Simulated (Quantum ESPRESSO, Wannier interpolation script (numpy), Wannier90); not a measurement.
# 2H YF2 monolayer: anomalous Hall and Nernst conductivities from Wannier functions, part 3 of 3

Wanted: a Wannier model of 2H YF2 monolayer with spin–orbit coupling, checked against the run, and its Hall response.

Quantum ESPRESSO and Wannier90; PBE, plane waves, spinors with spin–orbit coupling; Wannier interpolation.

So far. Step 3 (Relaxation): Over 9 geometries the lattice constant goes from 3.365 to 3.400 Å and the thickness between the outer atoms from 2.62 to 2.60 Å; the total force ends at 0.0032 eV/Å. Step 4 (The state with spin–orbit coupling): The run ends ferromagnetic, in the typed pattern.

**10. Hall conductivity by postw90**

Level of this step: PBE plane-wave DFT on spinors with spin-orbit coupling, PseudoDojo norm-conserving fully relativistic potentials; Wannier interpolation, rigid bands, intrinsic parts; majority spin along the axis (Wannier90).

postw90 sums the same curvature point by point at zero temperature, here on a coarse mesh as a check of size and sign.

Contents of w.win:

```
(the same file with)
berry = true
berry_task = ahc
berry_kmesh = 55 55 1
berry_curv_adpt_kmesh = 5
berry_curv_adpt_kmesh_thresh = 100
fermi_energy_min = -0.6091
fermi_energy_max = 1.3909
fermi_energy_step = 0.1
```

The run is started by

```sh
> OMP_NUM_THREADS=1 mpirun -n 4 postw90.x w > ahc.out
```

Output:

```text
[excerpt: banners, tables of k-points and intermediate centres left out]
                                    SYSTEM
                                    ------
                              Lattice Vectors (Ang)
                    a_1     3.399764   0.000000   0.000000
                    a_2    -1.699882   2.944282   0.000000
                    a_3     0.000000   0.000000  16.200000
                   Unit Cell Volume:     162.15979  (Ang^3)
                        Reciprocal-Space Vectors (Ang^-1)
                    b_1     1.848124   1.067015  -0.000000
                    b_2     0.000000   2.134030   0.000000
                    b_3     0.000000  -0.000000   0.387851
 *----------------------------------------------------------------------------*
 |   Site       Fractional Coordinate          Cartesian Coordinate (Ang)     |
 +----------------------------------------------------------------------------+
 | y    1   0.00000   0.00000   0.50000   |    0.00000   0.00000   8.10000    |
 | f    1   0.33333   0.66667   0.58033   |   -0.00000   1.96285   9.40133    |
 | f    2   0.33333   0.66667   0.41967   |   -0.00000   1.96285   6.79867    |
 *----------------------------------------------------------------------------*
 *-------------------------------- POSTW90 -----------------------------------*
 |  Number of Wannier Functions               :                28             |
 |  Number of electrons per state             :                 1             |
 |  Scissor shift applied to conduction bands :             0.000             |
 |  Number of valence bands                   :       not defined             |
 |  Fermi energy     :      21 steps from   -0.609 to    1.391 eV             |
 |  Output verbosity (1=low, 5=high)          :                 1             |
[... cut ...]
 ==========    -0.0267    -1.0294    21.2611
 Fermi energy (ev):    0.3909
  Points triggering refinement:    3( 0.10%)
 AHC (S/cm)       x          y          z
 ==========     0.3658    -1.6492    22.8382
 Fermi energy (ev):    0.4909
  Points triggering refinement:    3( 0.10%)
 AHC (S/cm)       x          y          z
 ==========     0.2979    -2.3887    34.9364
 Fermi energy (ev):    0.5909
  Points triggering refinement:    8( 0.26%)
 AHC (S/cm)       x          y          z
 ==========    -1.4141    -2.9491    34.5444
 Fermi energy (ev):    0.6909
  Points triggering refinement:    6( 0.20%)
 AHC (S/cm)       x          y          z
 ==========    -0.5021    -2.5605    38.9248
 Fermi energy (ev):    0.7909
  Points triggering refinement:    5( 0.17%)
 AHC (S/cm)       x          y          z
 ==========    -1.4860    -1.4287     4.1565
 Fermi energy (ev):    0.8909
  Points triggering refinement:    6( 0.20%)
 AHC (S/cm)       x          y          z
 ==========    -1.3887    -2.5362    26.4431
 Fermi energy (ev):    0.9909
  Points triggering refinement:    6( 0.20%)
 AHC (S/cm)       x          y          z
 ==========    -1.5089    -3.2353    30.7089
 Fermi energy (ev):    1.0909
  Points triggering refinement:    6( 0.20%)
 AHC (S/cm)       x          y          z
 ==========     0.3792    -5.7656    51.6239
 Fermi energy (ev):    1.1909
  Points triggering refinement:    5( 0.17%)
 AHC (S/cm)       x          y          z
 ==========    -1.3341    -3.0512    -1.9999
 Fermi energy (ev):    1.2909
  Points triggering refinement:    9( 0.30%)
 AHC (S/cm)       x          y          z
 ==========     0.4559     0.7364     8.3992
 Fermi energy (ev):    1.3909
  Points triggering refinement:   10( 0.33%)
 AHC (S/cm)       x          y          z
 ==========     2.1252     3.7913   -16.9655
 *===========================================================================*
 *===========================================================================*
 All done: postw90 exiting
```

T = 0 K, mesh [55, 55, 1]. Table of anomalous Hall conductivity, xy by shift of the Fermi energy, zero at the Fermi energy typed for the model:

```csv
shift of the Fermi energy (eV),"anomalous Hall conductivity, xy (e²/h)"
-1.000,0.235
-0.900,0.222
-0.800,0.25
-0.700,0.301
-0.600,0.313
-0.500,0.356
-0.400,0.258
-0.300,0.164
-0.200,0.093
-0.100,0.089
0.000,0.095
0.100,0.146
0.200,0.144
0.300,0.163
0.400,0.018
0.500,0.11
0.600,0.128
0.700,0.216
0.800,-0.008
0.900,0.035
1.000,-0.071
```

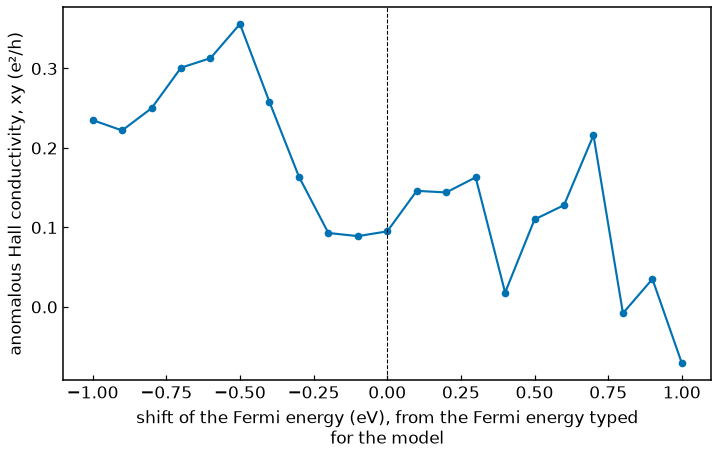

Anomalous Hall conductivity, xy, plotted against shift of the Fermi energy.

The scan is centred on the Fermi energy typed for the model. At zero temperature and on this coarse mesh it is a rough check.

**11. Berry-phase sums**

Now the model is summed over the zone. Several meshes show the convergence; the finer ones use the symmetry of the state to skip equivalent points.

A script takes Wannier90's subspace and gauge as they are, with no iterations of its own, and reads the exact spin matrices. Pairs of states closer than 0.02 eV are damped in the spin and orbital sums (the key broadening serves the optics alone). Meshes are rounded to multiples of the Wannier mesh, and the results are averaged over the point group, which imposes its zeros and equalities. The cell holds 16.2 Å along the normal, vacuum included. Logs give S/cm of that cell; tables and results give the sheet's conductance, and components with a current or field along the normal have no meaning. The axis is that of the majority spin, which the programs print as a positive magnetization.

Contents of berry.in:

```
seed = w
model = wannier90
reduce_mesh = true
fermi_energy = 0.39090
temperature = 300
threads = 4
moments = -0.000 0.000 0.262  0.000 0.000 0.037  -0.000 -0.000 0.037
meshes = 55 55 1  120 120 1  180 180 1
outer_window = -23.48 21.44
frozen_window = -23.48 3.57
broadening = 0.05
plane = -0.5 -0.5 -0.0  1 0 0  0 1 0
plane_points = 61
filled_bands = 17
```

The run is started by

```sh
> python berry.py berry.in
```

Output:

```text
Wannier interpolation of Berry-phase quantities

 bands 94, functions 28, k-points 25 (5 5 1), neighbours 8
 states in the outer window: 86 to 93; frozen: 22 to 26
 subspace: Omega_I = 32.1871 A^2 [...]; least singular value of the projections 4.96e-08; [...]; share on the trial orbitals 0.8599
 total spread 70.1287 A^2
   n      centre (A)                     spread (A^2)
   1   -0.0524    0.0305    8.1030     5.6757
   2    0.0131   -0.0075    8.1034     5.6258
   3   -0.0032    0.0019    8.1002     1.8952
   4    0.0000    0.0000    8.1002     1.9447
   5   -0.0051    0.0494    8.0881     3.1436
   6   -0.0027    0.0262    8.0878     3.2781
[...]
sums are averaged over 12 operations of the point group (6 with time reversal)
 model ready after 1 s

 anomalous Hall conductivity at the Fermi level (S/cm)
   mesh            T = 0: yz          zx          xy    |  T: yz          zx          xy       seconds   points summed
   55   55    1          0.0         0.0       -19.3  |         0.0         0.0       -18.5       1.2      3025
  120  120    1          0.0         0.0       -97.7  |         0.0         0.0      -101.2       1.1      2725
  180  180    1          0.0         0.0      -106.9  |         0.0         0.0      -103.5       2.2      5875
 mesh 55 55 1: spin Hall z:xy x:yz y:zx      28.1       9.1      10.9; orbital     100.9      55.0      15.0; Nernst   0.000   0.000   0.077
 mesh 120 120 1: spin Hall z:xy x:yz y:zx      38.0      11.1       8.7; orbital      96.8      54.7      14.7; Nernst   0.000   0.000   0.013
 mesh 180 180 1: spin Hall z:xy x:yz y:zx      33.4      10.6       8.7; orbital      99.6      54.7      14.9; Nernst   0.000   0.000   0.092
 largest part removed by the averaging on the shifted mesh 55 55 1 (noise of model and mesh): ahc 2, shc 70, ohc 55

 at the Fermi level, T = 300 K: states below 17.195, density of states 0.039 /eV a cell
 anomalous Nernst conductivity yz zx xy (A/(m K)):     0.000     0.000     0.092
 plasma energies xx yy zz (eV):    5.901    5.901    0.000
 spin moment of the model (muB):    0.000    0.000    0.616
 orbital moment about the atoms (muB):   0.0000   0.0000  -0.0135
 spin Hall conductivity ((hbar/e) S/cm); rows current, columns field
   x         0.0        0.0        0.0
             0.0        0.0       10.6
             0.0       -8.7        0.0
   y         0.0        0.0      -10.6
             0.0        0.0        0.0
             8.7        0.0        0.0
   z         0.0       33.4        0.0
           -33.4        0.0        0.0
             0.0        0.0        0.0
 orbital (atom-centred) Hall conductivity ((hbar/e) S/cm); rows current, columns field
   x         0.0        0.0        0.0
             0.0        0.0       54.7
             0.0      -14.9        0.0
   y         0.0        0.0      -54.7
             0.0        0.0        0.0
            14.9        0.0        0.0
   z         0.0       99.6        0.0
           -99.6        0.0        0.0
             0.0        0.0        0.0
[...]
curvature map on 61 x 61 points: largest |Omega| x y z (A^2)        2.8        7.8      280.9

 hybrid Wannier centres of the lowest 17 bands of the model
   normal  place   least direct gap (eV)   Chern number
   b3      0.0          0.018                  1

 done after 8 s
```

Wall time 8.3 s (4 threads); peak memory 0.19 GiB.

The model misses the run's bands near the Fermi energy by more than 50 meV r.m.s. or 400 meV, so its sums are not taken as properties.

Numbers from this step:

```
least singular value of the projections            : 4.96e-8
miss along the path near the Fermi energy, r.m.s.  : 0.193 eV
miss along the path near the Fermi energy, largest : 0.7159 eV
```

**12. Results**

```yaml
hall_conductivities: none obtained
```

**Reading.** No Hall value is taken from this chain: the model missed its limits, as told above.

[Logs and program files are shortened in this print: banners, set-up blocks, solver, clock and traceback lines can be left out without a mark of their own.]

[Logs are printed without paths, hosts, clocks, repeated set-up lines and the standing remarks that a program may print on its own settings, such as how far it seeks lower states.]

[Hosts, paths, dates, database ids (printed as entryN), source tags and the programs' standing remarks are cut or masked in the printed files.]

[Where a cell is said to come from a database of computed structures, the database is the Materials Project.]

[Lattice constants of own cells that a recipe calls measured were typed without a cited source.]

[This study's Quantum ESPRESSO runs used version 7.5.]
